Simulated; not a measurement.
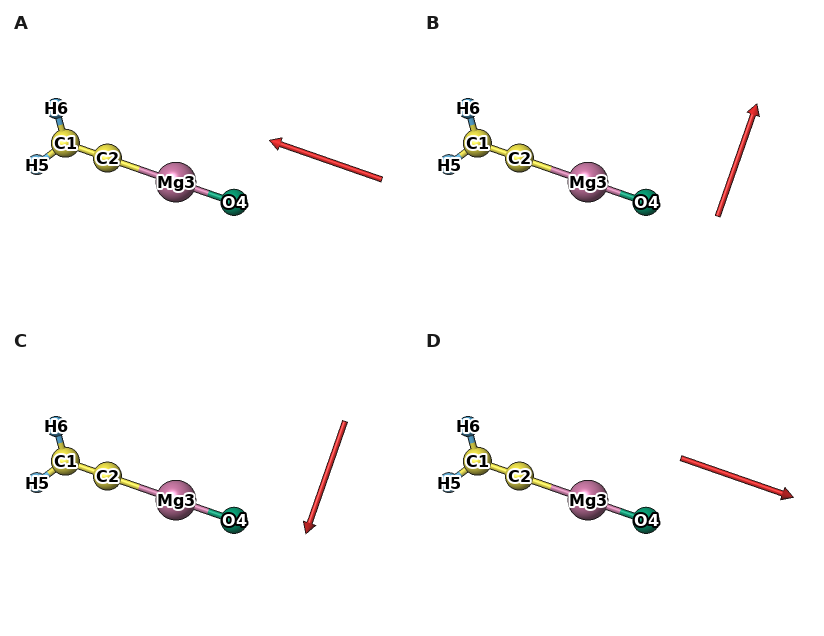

The same molecule four times, each with an arrow. The computed structure is the end point of a PBE0-D4/def2-TZVP optimisation. No frequency run is at hand to confirm it as a minimum. Properties computed with RKS PBE0-D4/def2-TZVP.

**Which arrow points along the dipole moment, from the negative to the positive end?**

A. The dipole moment is 8.90 D; it points from the side of O4 to the side of H5, H6 (the outermost atoms at the two ends).

Time and hardware: the PBE0-D4/def2-TZVP run behind this (6 atoms in its input) needed 25 s (wall time) on 2 threads of Arm Neoverse N1. The host was shared, and the program was a development build.
